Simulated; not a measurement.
## WO2 (2H monolayer): band gap by G0W0 on PBEsol

Wanted: the fundamental gap of WO2 (2H monolayer) with a many-body correction, and what it costs.

Main program and level: unnamed code; PBEsol, then G0W0 on it, plane waves, PAW.

**1. Set-up**

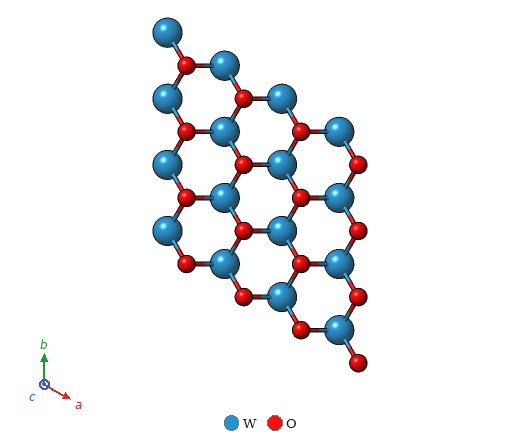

Start, viewed from above; tungsten blue, oxygen red. 4×4×1 cells are drawn.

The cell holds 3 atoms: 1 W and 2 O. Cell: a = 2.808 Å, b = 2.808 Å, c = 28.100 Å, α = 90.0°, β = 90.0°, γ = 120.0°. Vacuum lies along c.

Coordinates:

```cif
data_structure
_symmetry_space_group_name_H-M 'P 1'
_symmetry_Int_Tables_number 1
_cell_length_a 2.8080
_cell_length_b 2.8080
_cell_length_c 28.1000
_cell_angle_alpha 90.000
_cell_angle_beta 90.000
_cell_angle_gamma 120.000
_cell_volume 191.88
loop_
_atom_site_label
_atom_site_type_symbol
_atom_site_fract_x
_atom_site_fract_y
_atom_site_fract_z
_atom_site_occupancy
W1 W 0.33333 0.66667 0.50000 1
O2 O 0.66667 0.33333 0.54369 1
O3 O 0.66667 0.33333 0.45631 1
```

The structure was relaxed with PBEsol. The runs that relaxed it are not among those shown. Spin-orbit coupling is left out unless a step names it. The Coulomb interaction is cut off across the vacuum.

**2. The PBEsol band structure**

The cheap functional maps the bands first; the places of the edges decide which points the dearer methods must see.

This step: DFT, PBEsol, plane waves, PAW; PAW set soft_1.

File input.yaml:

```yaml
crystal:
  lattice:
    - [2.8079840141, 0.0, 0.0]
    - [-1.4039920071, 2.4317854897, 0.0]
    - [0.0, 0.0, 28.1]
  atoms:
    - { symbol: W, position: [0.3333333333, 0.6666666667, 0.5] }
    - { symbol: O, position: [0.6666666667, 0.3333333333, 0.543690874] }
    - { symbol: O, position: [0.6666666667, 0.3333333333, 0.456309126] }
  periodic: [true, true, false]
kpoints:
  mp_grid: { grid: [9, 9, 1] }
  band_path:
    path:
      - [0, 0, 0]
      - [0.5, 0, 0]
      - [0.3333333333333, 0.3333333333333, 0]
      - [0, 0, 0]
    npoints: 10
hamiltonian:
  xc: pbesol
  pseudopotentials: { kind: paw, paw: { folder: soft_1 }, xc_functional: pbe }
scf:
  occupations: { method: fermi_dirac, width: 0.02 }
  n_extra_bands: 5
output:
  eigenvalues: true
  write_density: true
  write_potential: true
  elf: true
  volumetric_format: npy
```

The run is started by

```console
dft run input.yaml --threads 4 --pin off --max-ram 17510MiB --backend cpu --events-out ev --progress --plain --runs-dir out
```

Numbers of over 12 decimals in the logs are rounded to 6 here.

The log of the run:

```text
scf.n_extra_bands = 5 over 13 filled bands (N_el = 26.0): the run solves 18 bands
Engine: dft, aarch64-unknown-linux-gnu
Pseudopotentials: kind: paw
Pseudopotential: W, paw, valence charge 14, recommended cutoff 420 eV (normal), soft_1/W.paw
Pseudopotential: O, paw, valence charge 6, recommended cutoff 420 eV (normal), soft_1/O.paw
Functional definition: PBEsol
  exchange = pbesol_x
  correlation = pbesol_c
Crystal: 3 atoms, lattice volume = 191.878 Å³
Basis set: ecut = 420 eV, 3777 PW (Γ)
Bands: 18, of which v1, the nominal top of the filled ones, is band 13 counted from 1 (12 counted from 0)
Symmetry: 12 space group operations
Space group: P-6m2 (ITA 187), of the structure as read, at distance tolerance 5.8e-5 Å
k-points: 12 of 81 (time reversal used)
Non-local potential: W, projectors of the file, l = 0: 3, l = 1: 2, l = 2: 2, l = 3: 1
Non-local potential: O, projectors of the file, l = 0: 2, l = 1: 2, l = 2: 1
PAW form: soft (Blöchl's): semilocal exchange-correlation on the pseudo side does not see the compensation charge
PAW frozen core: W, regenerated for the run's functional, and the local potential with it (the file was generated under x = pbe(κ = 0.804, μ = 0.219515), c = pbe(β = 0.066725))
PAW frozen core: O, regenerated for the run's functional, and the local potential with it (the file was generated under x = pbe(κ = 0.804, μ = 0.219515), c = pbe(β = 0.066725))
PAW one-centre angular grid: W, 590 points (default); XC on 64 Gauss nodes
PAW one-centre angular grid: O, 110 points (default); XC on 64 Gauss nodes
Initial density: superposition of atomic densities (neutral atoms: chi_scale 0, normalization atom)
Initial wavefunctions: pseudopotential atomic-orbital guess
Functional: x = pbesol(κ = 0.804, μ = 0.123457), c = pbesol(β = 0.046)
SCF iter   1: F=—  HF=-11382.343324 eV  |F-HF|=—  |Δ(HF+E_count)|=         —  Δρ=6.68e-2  dr2=9.21e0  ethr=3.10e-3  ⟨swp⟩=14.4  Hψ=2038  notcnv=0
preconditioner: auto → none  [insulator: Δε(μ)=1.940 eV  Ē_g=14.319 eV  σ=0.020 eV  W_gap=1.00  n_scr=16 (ndim 8)  ℏωp=11.4 eV  f_vac=0.795  D(μ)=0.00/eV (n_scr^D=0)  ε∞_Penn≈1.6]
SCF iter   2: F=—  HF=-11382.647089 eV  |F-HF|=—  |Δ(HF+E_count)|=   3.04e-1  Δρ=7.88e-2  dr2=1.34e1  ethr=3.10e-3  ⟨swp⟩=6.6  Hψ=983  notcnv=0  defer=12
preconditioner: auto → LDOS  [insulator: Δε(μ)=0.125 eV  Ē_g=11.962 eV  σ=0.020 eV  W_gap=0.91  n_scr=16 (ndim 8)  ℏωp=11.4 eV  f_vac=0.802  D(μ)=0.14/eV (n_scr^D=2)  ε∞_Penn≈1.9  β→1.0]
SCF iter   3: F=—  HF=-11380.235479 eV  |F-HF|=—  |Δ(HF+E_count)|=    2.41e0  Δρ=1.18e-2  dr2=7.90e-2  ethr=3.10e-3  ⟨swp⟩=5.3  Hψ=769  notcnv=0  defer=11
SCF iter   4: F=—  HF=-11380.225103 eV  |F-HF|=—  |Δ(HF+E_count)|=   1.04e-2  Δρ=2.40e-3  dr2=1.16e-2  ethr=3.04e-4  ⟨swp⟩=4.3  Hψ=701  notcnv=0  defer=12
SCF iter   5: F=—  HF=-11380.223374 eV  |F-HF|=—  |Δ(HF+E_count)|=   1.73e-3  Δρ=8.51e-4  dr2=2.44e-3  ethr=4.45e-5  ⟨swp⟩=3.1  Hψ=468  notcnv=0  defer=12
SCF iter   6: F=—  HF=-11380.222892 eV  |F-HF|=—  |Δ(HF+E_count)|=   4.81e-4  Δρ=1.95e-4  dr2=8.94e-5  ethr=9.37e-6  ⟨swp⟩=3.8  Hψ=523  notcnv=0  defer=12
SCF iter   7: F=—  HF=-11380.222965 eV  |F-HF|=—  |Δ(HF+E_count)|=   7.26e-5  Δρ=3.31e-5  dr2=2.12e-6  ethr=3.44e-7  ⟨swp⟩=3.8  Hψ=443  notcnv=0  defer=12
SCF iter   8: F=—  HF=-11380.222965 eV  |F-HF|=—  |Δ(HF+E_count)|=   3.19e-7  Δρ=9.32e-6  dr2=2.69e-7  ethr=8.15e-9  ⟨swp⟩=3.8  Hψ=488  notcnv=0  defer=12
SCF iter   9: F=-11380.222965 eV  HF=-11380.222965 eV  |F-HF|=7.57e-10  |Δ(HF+E_count)|=   5.53e-8  Δρ=8.12e-7  dr2=6.23e-10  ethr=3.85e-10  ⟨swp⟩=18.0  Hψ=1132  notcnv=0
SCF 1 converged in 9 iterations: F = -11380.222965 eV  dr2 = 6.23e-10
  greatest PAW one-centre occupation: 0.999 electrons in one spin orbital (limit 2), on the W atom at site 0 (counted from 0), in its partial waves of l = 0
NSCF: frozen V_eff on 31 k-points
WARN: The output density's exchange-correlation potential varies sharply where the density is thin. Do not read a vacuum level from v_tot or v_xc, or from such a field of the output density. On a cell that repeats whose density bears no net charge and no dipole along the vacuum's axis use v_es (v_loc + v_h of the components); under efield.dipole_correction with no amplitude use v_es + v_field, which holds any externa [...]
SCF converged after 9 iterations
Free energy (F): -11380.222965 eV
Harris-Foulkes:  -11380.222965 eV  (|F-HF|=7.57e-10)
Internal energy: -11380.222965 eV  (E = F + TS)
E sigma→0 (E₀):  -11380.222965 eV
Fermi energy:    -5.605160 eV
--- Per-component energies (eV) ---
  E_band       = -704.778490
  E_kinetic    = 757.430907
  E_local      = -54345.148109  (includes V_loc(G=0)·N_el)
  E_nonlocal   = 81.855631
  E_hartree    = 26731.147348
  E_xc         = -406.937085
  E_vxc        = -412.008820  (∫ρ·V_xc dr)
  E_paw        = -8763.932854  (= ΣΔE_a)
  E_vpaw       = -249.205379  (= ΣTr[D̂ρ^β])
  E_aug_tail   = 0.001698  (compensation charges beyond the density's cutoff)
  E_ewald      = 24565.067065
  E_core_change = 0.292434  (= ΣΔE_core)
  E_smearing   = -0.000000  (= −TS)
  E_closure    = -0.000000  (closes the sum)
  Σ components = -11380.222965   (vs F -11380.222965, Δ=0.00e0)
--- Band table (eV; the first three rows and the last of 12) ---
  k-point 0: bands = [... 9 lower, -10.9188, -10.9188, -9.9467, -6.3155, -4.3543, -4.3543, -3.3879, -3.3186, ... 1 higher]
  k-point 1: bands = [... 9 lower, -11.3702, -11.1615, -9.6942, -6.7485, -4.2911, -4.1173, -3.5062, -2.9830, ... 1 higher]
  k-point 2: bands = [... 9 lower, -11.7004, -11.5193, -9.6245, -7.7378, -4.0068, -3.6157, -3.4523, -2.2205, ... 1 higher]
  k-point 11: bands = [... 9 lower, -12.1719, -10.8392, -10.3144, -7.9497, -4.8810, -1.7214, -1.6001, -1.1146, ... 1 higher]
```

Elapsed: 5.5 s, on 4 threads of Arm Neoverse N1, shared host; peak memory 0.41 GiB; 20 s of CPU time.

This step gave:

| Property | Result |
| --- | --- |
| filled bands | 13 |
| gap | 1.434 eV |
| valence top at | Γ |
| conduction bottom at | K |
| least direct gap | 1.961 eV |
| cell height | 28.1 Å |
| thickness between outer atoms | 2.455 Å |
| ionisation potential (top face) | 6.315 eV |
| electron affinity (top face) | 4.881 eV |

The gap is indirect, with the least direct gap 0.53 eV higher.

Electronic bands along the path, in eV, zero at the top of the highest nominally filled band:

| point | band 10 | band 11 | band 12 | band 13 | band 14 | band 15 | band 16 | band 17 |
| --- | --- | --- | --- | --- | --- | --- | --- | --- |
| Γ | -4.60 | -4.60 | -3.63 | 0.00 | 1.96 | 1.96 | 2.93 | 3.00 |
| M | -6.25 | -4.08 | -3.62 | -1.48 | 3.36 | 3.76 | 3.82 | 5.34 |
| K | -5.86 | -4.52 | -4.00 | -1.63 | 1.43 | 4.59 | 4.72 | 5.20 |
| Γ | -4.60 | -4.60 | -3.63 | 0.00 | 1.96 | 1.96 | 2.93 | 3.00 |

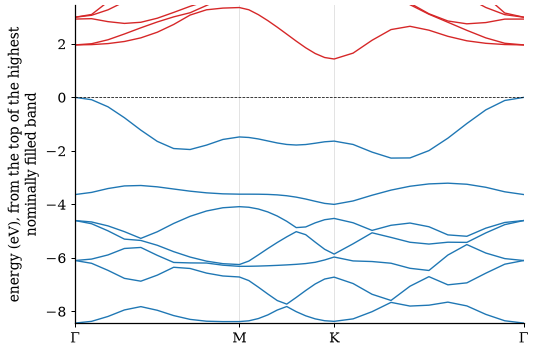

Electronic bands along the path; lines of filled and empty bands in two colours.

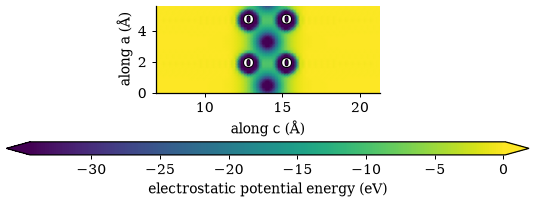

Electrostatic potential energy in the ca plane at fractional y = 0.333, with atoms of O within 0.2 Å of it. With pseudopotentials it is smooth inside the atoms' cores, unlike the true potential. The far vacuum is left out of the map.

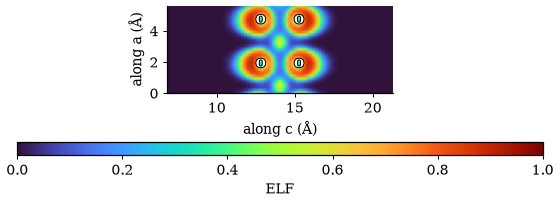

ELF in the ca plane at fractional y = 0.333, with atoms of O within 0.2 Å of it. It is the smooth field of the valence electrons, not physical close to the nuclei. The far vacuum is left out of the map.

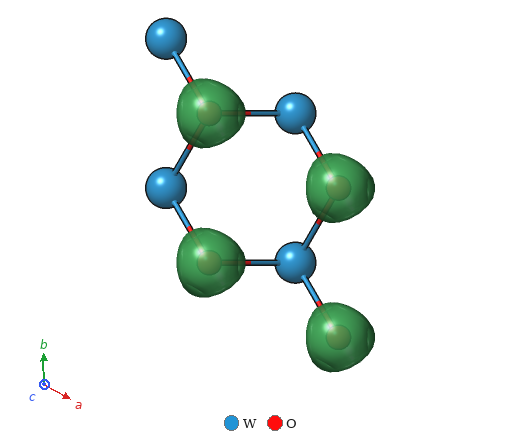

Surface of ELF = 0.81. 2×2×1 cells are drawn.

**3. G0W0 on the 6×6×1 mesh**

Now the one-shot GW correction: screening in the RPA, then the self-energy of the levels asked for. This step takes PAW set soft_1 files.

This step: G0W0 on PBEsol, plane waves, PAW; PAW set soft_1.

input.yaml, the sections that differ from step 2:

```yaml
kpoints:
  mp_grid: { grid: [6, 6, 1] }
scf:
  occupations: { method: fixed }
  convergence: { dr2_threshold: 1.0e-10 }
gw:
  n_empty_bands: 372
  ecut_chi: 90.0
  qp_bands: [v2, c2]
  qp_kpoints: band_edges
  screening: { model: contour_deformation }
# crystal, hamiltonian: as in step 2
# output: removed
```

The log of the run:

```text
[...]
Crystal: 3 atoms, lattice volume = 191.878 Å³
Basis set: ecut = 420 eV, 3777 PW (Γ)
Bands: 17, of which v1, the nominal top of the filled ones, is band 13 counted from 1 (12 counted from 0)
Symmetry: 12 space group operations
[...]
k-points: 7 of 36 (time reversal used)
[...]
SCF iter   1: F=—  HF=-11382.342935 eV  |F-HF|=—  |Δ(HF+E_count)|=         —  Δρ=6.68e-2  dr2=9.21e0  ethr=3.10e-3  ⟨swp⟩=7.9  Hψ=827  notcnv=0  defer=10
[...]
SCF iter  11: F=-11380.222976 eV  HF=-11380.222976 eV  |F-HF|=7.28e-12  |Δ(HF+E_count)|=  1.07e-10  Δρ=1.41e-7  dr2=5.35e-11  ethr=1.00e-12  ⟨swp⟩=12.4  Hψ=684  notcnv=0
SCF 1 converged in 11 iterations: F = -11380.222976 eV  dr2 = 5.35e-11
[...]
NSCF: frozen V_eff on 7 k-points
G₀W₀ screening: q 1/7
[... further progress lines ...]
SCF converged after 11 iterations
Free energy (F): -11380.222976 eV
[...]
Internal energy: -11380.222976 eV  (E = F + TS)
E sigma→0 (E₀):  -11380.222976 eV
Fermi energy:    -6.316725 eV
[...]
--- Band table (eV; the first three rows and the last of 7) ---
  k-point 0: bands = [... 9 lower, -10.9206, -10.9206, -9.9483, -6.3167, -4.3550, -4.3550, -3.3891, -3.3201]
  k-point 1: bands = [... 9 lower, -11.7191, -11.4169, -9.6119, -7.2301, -4.1886, -3.8695, -3.5511, -2.6283]
  k-point 2: bands = [... 9 lower, -12.2226, -10.8441, -9.7971, -8.2794, -3.3600, -3.1997, -2.9868, -1.4703]
  k-point 6: bands = [... 9 lower, -12.1731, -10.8412, -10.3162, -7.9495, -4.8826, -1.7227, -1.6002, -1.1162]
--- G₀W₀: contour deformation, 7 samples at zero and on the imaginary axis and 2 off it, 36 q-points, 372 empty bands' worth ---
  eigenvalues of the whole cell's RPA ε∞ on this k-mesh (on a slab, of 1 + 4πα/V) = 1.1170, 2.8210, 2.8210; static W/v taken at q = 0 is 0.560069
  bands read: the sum over 385 bands ends inside a degenerate multiplet in 1 slot, whose members it reads at an even weight; the widest, k=0: bands 385 to 386 (counted from 1) at 1/2 each
  gw.qp_kpoints: band_edges: 6 of 7 stored k-points solved, in 1 pass; an edge of the gap read off the rows below is read off those points alone
    valence top: of the k-points left out ik 5 came nearest to being solved in a further pass, in band 13 (counted from 1, as in the quasiparticle table): it holds the edge there only if its correction is more favourable than any solved in that band by at least 2.006 eV; those differ by 0.119 eV
    conduction bottom: of the k-points left out ik 5 came nearest to being solved in a further pass, in band 14 (counted from 1, as in the quasiparticle table): it holds the edge there only if its correction is more favourable than any solved in that band by at least 1.102 eV; those differ by 0.109 eV
    ik  band        ε_KS         Σx   Σc(E_QP)       V_xc       Z   E_QP_lin       E_QP  E_QP is
     0    12     -9.9483   -25.0730     4.9720   -19.5961  0.7019   -10.4627   -10.4532  root
     0    13     -6.3167   -21.9551     1.3354   -20.4292  0.7444    -6.5080    -6.5073  root
     0    14     -4.3550   -18.2066    -3.3410   -22.5692  0.7366    -3.3004    -3.3334  root
     0    15     -4.3550   -18.2066    -3.3410   -22.5692  0.7366    -3.3004    -3.3334  root
     1    12     -9.6119   -25.8759     4.8774   -20.5448  0.7080   -10.0723   -10.0656  root
     1    13     -7.2301   -22.7649     1.7410   -20.8097  0.7384    -7.4453    -7.4443  root
     1    14     -4.1886   -17.9312    -3.6272   -22.5754  0.7388    -3.1381    -3.1716  root
     1    15     -3.8695   -17.3237    -3.6501   -21.9422  0.7347    -2.8691    -2.9011  root
     2    12     -9.7971   -26.1707     5.0306   -20.6760  0.7010   -10.2685   -10.2612  root
     2    13     -8.2794   -22.0544     1.9893   -19.7644  0.7345    -8.5825    -8.5800  root
     2    14     -3.3600   -17.7536    -4.4311   -23.1890  0.7363    -2.3169    -2.3557  root
     2    15     -3.1997   -17.6598    -4.2369   -22.8773  0.7213    -2.1784    -2.2191  root
     3    12     -9.9345   -26.4024     5.1685   -20.7623  0.6978   -10.4140   -10.4061  root
     3    13     -7.7947   -22.3242     2.0754   -19.9396  0.7429    -8.1065    -8.1040  root
     3    14     -2.9589   -17.9570    -4.6199   -23.5438  0.7162    -1.9497    -1.9920  root
     3    15     -2.5524   -15.6816    -5.1008   -21.8444  0.7286    -1.4431    -1.4904  root
     4    12     -9.5510   -26.3978     4.9279   -21.0337  0.7081    -9.9937    -9.9872  root
     4    13     -8.3058   -22.3214     1.9689   -20.0786  0.7315    -8.5818    -8.5797  root
     4    14     -3.8044   -17.2723    -3.7892   -22.0371  0.7385    -2.7965    -2.8287  root
     4    15     -3.2085   -15.5110    -5.0696   -21.6292  0.7429    -2.1180    -2.1599  root
     6    12    -10.3162   -26.6526     5.2339   -20.9560  0.6880   -10.7870   -10.7788  root
     6    13     -7.9495   -22.0519     1.3754   -20.4730  0.7465    -8.1539    -8.1530  root
     6    14     -4.8826   -17.3664    -3.5864   -21.8656  0.7502    -3.9456    -3.9698  root
     6    15     -1.7227   -17.1610    -5.8312   -24.0686  0.6968    -0.5929    -0.6464  root
```

Elapsed: 3.5 min, on 4 threads; peak memory 2.5 GiB.

This step gave:

```
bands summed                                 : 385
plane waves in the screening matrix          : 367
q-points in the mesh                         : 36
G0W0 gap on the mesh                         : 2.537 eV
k of the valence top                         : 0, 0, 0
k of the conduction bottom                   : 0.3333, 0.3333, 0
starting gap on the mesh                     : 1.434 eV
Z at the valence top                         : 0.7444
Z at the conduction bottom                   : 0.7502
least direct G0W0 gap on the computed points : 3.174 eV
```

The gap on the mesh goes from 1.43 eV to 2.54 eV, a correction of +1.10 eV. Between the two edge states, bare exchange in place of the xc potential would open the gap by 6.03 eV, and correlation takes back 4.92 eV.

(Continued in part 2 of 2.)

[Paths, hosts, dates, memory and timing lines, banners, echoed tables and standing remarks are left out of the program output.]

[Logs are printed without paths, hosts, clocks, repeated set-up lines and the standing remarks that a program may print on its own settings, such as how far it seeks lower states.]

[Runs of the session that timed out or met a known fault of the program may be left out.]

[Cells called generated may have been cut or substituted from an entry of the Crystallography Open Database or the Materials Project.]

[Hosts, paths, dates, database ids (printed as entryN), source tags and the programs' standing remarks are cut or masked in the printed files.]
